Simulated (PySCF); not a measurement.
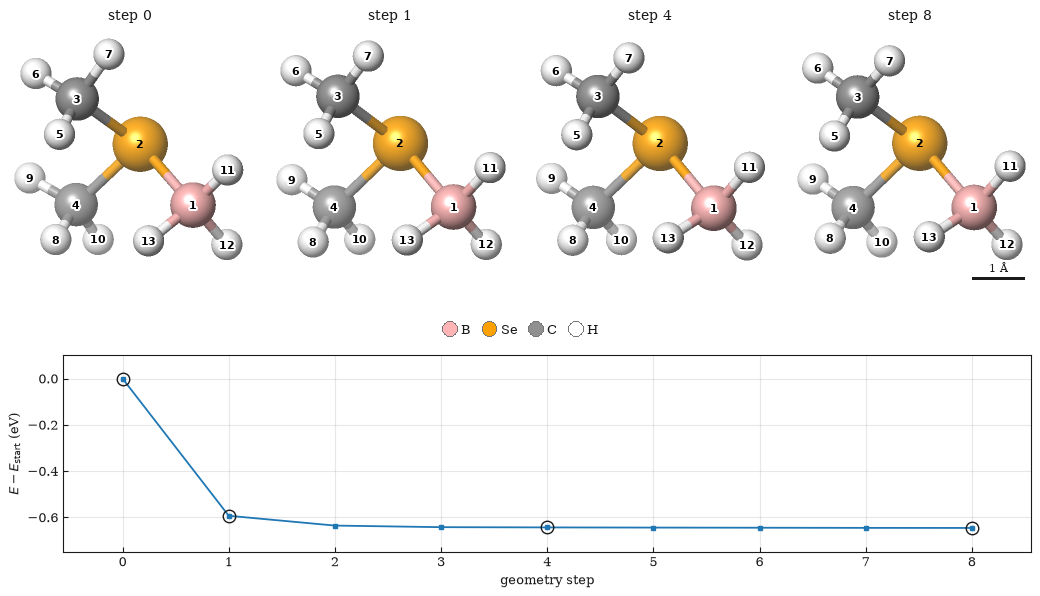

Frames of a relaxation of C2H9BSe, marked on the history of the run. A ball-and-stick model, seen from a free direction.

The start comes from GFN2-xTB. Its atoms were then displaced at random by about 0.03 Å.

Computed with PBE0-D3(BJ)/def2-SVP geometry optimisation, gas phase (PySCF). 

Describe the path.

The atom that moves furthest after the best rigid fit is H7 (0.16 Å). Largest moves by element: H 0.16 Å, B 0.10 Å, C 0.09 Å, Se 0.02 Å. Near-neighbour distances that change, for instance: B1–H11 1.095 → 1.221 Å, Se2–C4 1.834 → 1.933 Å, C3–H7 1.175 → 1.098 Å, B1–H12 1.274 → 1.221 Å. Among the angles between lasting bonds that change: H11–B1–H13 124.8° → 115.4°, H12–B1–H13 106.4° → 115.6°, H9–C4–H10 102.1° → 109.9°. After 8 geometry steps the energy has fallen by 0.646 eV. From step 0 to 1: H8 moves most (0.08 Å), energy −0.593 eV. From step 1 to 4: H13 moves most (0.07 Å), energy −0.050 eV. From step 4 to 8: H7 moves most (0.08 Å), energy −0.002 eV.

Timing: the PBE0-D3(BJ)/def2-SVP geometry optimisation behind this (13 atoms in its input) took 1.7 min (wall time) on one thread of AMD EPYC, with a peak memory of 0.5 GiB. The host was shared with other jobs, which can slow a run.
